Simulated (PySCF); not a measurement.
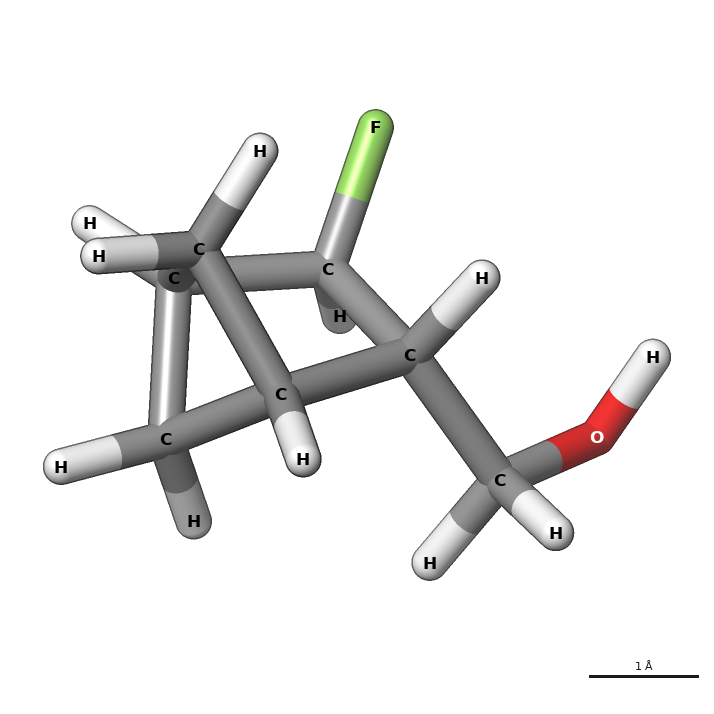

Rendered structure (stick style).

Question: What is the molecular formula?

Answer: C7H11FO, 20 atoms: 7 carbon, 11 hydrogen, 1 fluorine and 1 oxygen.

Question: Name functional groups in it.

Answer: Among them: alcohol, C–F bond.

The parts below concern this one geometry. Atoms keep their numbers from picture to picture. Computed geometry: PBE0-D3(BJ)/def2-SVP optimisation. No frequency run is at hand to confirm it as a minimum.

**Symmetry**

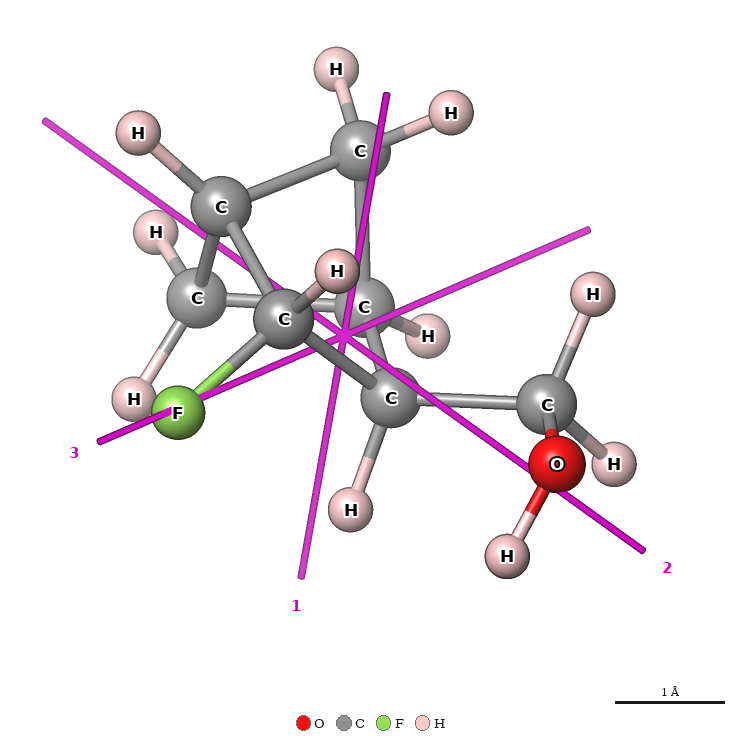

The three principal axes of inertia are drawn and numbered. Distant atoms are faded towards the background colour. No frequency run is at hand to confirm it as a minimum. Masses are those of the most abundant isotopes; constants are for the rigid equilibrium geometry.

Question: Which line is the a axis (least moment of inertia), which b and which c?

Answer: a is line 2, b is line 3, c is line 1; the moments are 201, 344, 447 u Å².

Question: What kind of rotor is it, and what are its rotational constants in cm⁻¹?

Answer: An asymmetric top (C1): A = 0.0837, B = 0.0490, C = 0.0377 cm⁻¹. Ray's parameter κ is −0.51, nearer the prolate limit.

**Electronic properties**

No frequency run is at hand to confirm it as a minimum. Properties computed with PBE0/pcSseg-1 in cyclohexane (IEF-PCM) (PySCF 2.14.0).

Question: Give the HOMO energy (Kohn–Sham orbital) at this level.

Answer: −7.83 eV.

Question: Give the HOMO–LUMO gap at this level.

Answer: 9.31 eV.

Question: What is the dipole moment?

Answer: 2.36 D.

**NMR shielding**

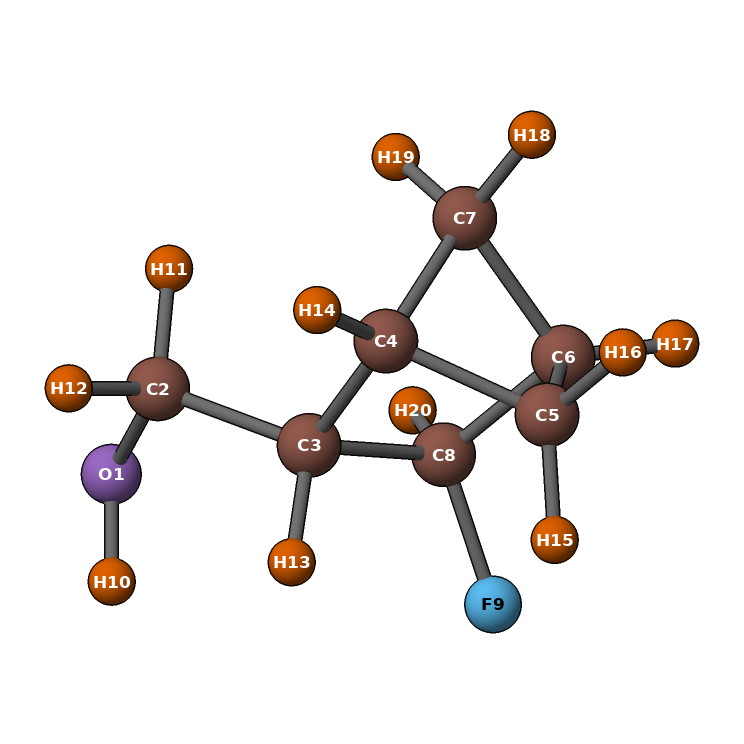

The questions are on isotropic NMR shieldings of the H atoms. No frequency run is at hand to confirm it as a minimum. Level of theory: GIAO PBE0/pcSseg-1 NMR shielding, non-relativistic, IEF-PCM cyclohexane (PySCF 2.14.0).

Question: Which H atom is the most shielded (lowest chemical shift)?

Answer: H10 (31.07 ppm).

Question: Which H atom is the least shielded (highest chemical shift)?

Answer: H20 (26.22 ppm).

Question: How wide is the range of H shifts?

Answer: 4.85 ppm.

Give the isotropic NMR shieldings of the H atoms atom by atom.

```json
{"atom": "H10", "σ (ppm)": "31.07"}
{"atom": "H11", "σ (ppm)": "28.04"}
{"atom": "H12", "σ (ppm)": "27.18"}
{"atom": "H13", "σ (ppm)": "29.56"}
{"atom": "H14", "σ (ppm)": "29.27"}
{"atom": "H15", "σ (ppm)": "29.62"}
{"atom": "H16", "σ (ppm)": "29.49"}
{"atom": "H17", "σ (ppm)": "28.76"}
{"atom": "H18", "σ (ppm)": "29.67"}
{"atom": "H19", "σ (ppm)": "30.10"}
{"atom": "H20", "σ (ppm)": "26.22"}
```

**Quadrupole coupling**

No frequency run is at hand to confirm it as a minimum. Electric field gradients from the ground-state density, PBE0/pcSseg-1 in chloroform (IEF-PCM) (PySCF 2.14.0), non-relativistic apart from any core potentials.

Give the largest field-gradient component, the quadrupole coupling constant and the asymmetry for 17O at O1 (Q = −25.6 mb), 2H at H10 (Q = 2.86 mb), 2H at H11 (Q = 2.86 mb).

| atom | V_zz (a.u.) | e²qQ/h (MHz) | η |
| --- | --- | --- | --- |
| O1 | −1.910 | 11.49 | 0.92 |
| H10 | 0.462 | 0.310 | 0.15 |
| H11 | 0.278 | 0.187 | 0.05 |

Wall times with 20 atoms in the input: PBE0/pcSseg-1 NMR shielding (2 runs), 30 to 33 s each; PBE0-D3(BJ)/def2-SVP geometry optimisation, 2 min. They ran on one thread of Arm Neoverse V2. This isn't a like-for-like benchmark. The hosts were shared with other jobs.
